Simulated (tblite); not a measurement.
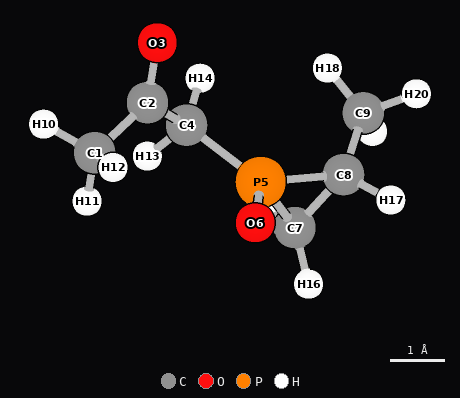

This is the input geometry for a relaxation of C$_{6}$H$_{11}$O$_{2}$P. The picture is a ball-and-stick view, seen at a tilt.

Theory: tblite, GFN2-xTB geometry optimisation, gas phase.

```xyz
20

C     3.2122   -0.0151   -0.7073
C     2.0950    0.9052   -0.2724
O     2.1709    2.1216   -0.4703
C     0.9044    0.3472    0.4378
P    -0.2785   -0.3992   -0.6830
O     0.2914   -0.8906   -1.9766
C    -1.4965   -1.4389    0.1477
C    -2.0298   -0.2111   -0.5002
C    -2.6570    0.7847    0.4239
H     4.1445    0.3745   -0.2657
H     3.0560   -1.0423   -0.3545
H     3.2897   -0.0203   -1.8066
H     1.3034   -0.4511    1.1099
H     0.4861    1.1169    1.0795
H    -1.4460   -1.4411    1.2621
H    -1.7439   -2.4080   -0.3100
H    -2.6579   -0.4319   -1.4173
H    -1.9718    1.5110    0.8386
H    -3.2637    0.2480    1.2187
H    -3.4135    1.3511   -0.1669
```

Question: Predict the outcome.

Answer: After 197 geometry steps the energy has fallen by 0.743 eV. The atom that moves furthest after the best rigid fit is H10 (1.78 Å). By element the largest moves are H 1.78 Å, O 1.08 Å, C 0.67 Å, P 0.64 Å. Some distances before and after: C7–C8 1.487 → 1.570 Å, C4–P5 1.792 → 1.842 Å, C8–H17 1.133 → 1.087 Å, P5–C8 1.771 → 1.808 Å. Bond angles that change, for instance: C2–C4–P5 112.6° → 103.3°, C4–P5–C8 122.9° → 114.3°, C2–C4–H13 105.6° → 112.8°. Among other motions, torsion angles change about C1–C2 by about 55°, C4–P5 by about 45°, C8–C9 by about 40°. The run took 1.2 s on 1 thread of Intel(R) Xeon(R) 6975P-C, with other jobs on the host.

Final geometry:

```xyz
20

C     2.8573    0.4837   -0.8619
C     1.6624    0.8830   -0.0554
O     1.1857    1.9887   -0.0446
C     1.0263   -0.2541    0.7185
P    -0.1420   -0.9925   -0.4990
O     0.4691   -1.6685   -1.6531
C    -1.6962   -1.5282    0.2574
C    -1.7607   -0.1895   -0.5598
C    -2.1590    1.0616    0.1762
H     3.2205    1.3231   -1.4485
H     3.6483    0.1222   -0.2081
H     2.5645   -0.3338   -1.5204
H     1.7425   -1.0277    0.9960
H     0.4776    0.1122    1.5828
H    -1.8595   -1.4257    1.3203
H    -2.2040   -2.3811   -0.1722
H    -2.2484   -0.3003   -1.5253
H    -1.6607    1.1260    1.1397
H    -3.2359    1.0663    0.3441
H    -1.8930    1.9452   -0.3993
```

The end point in the same view:

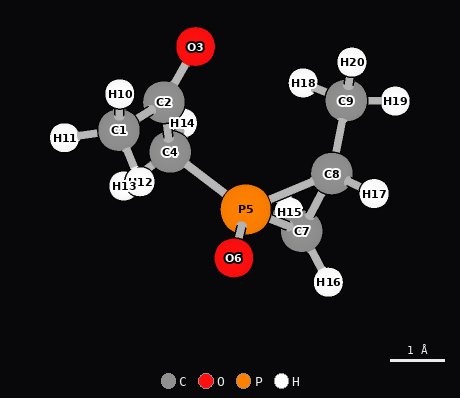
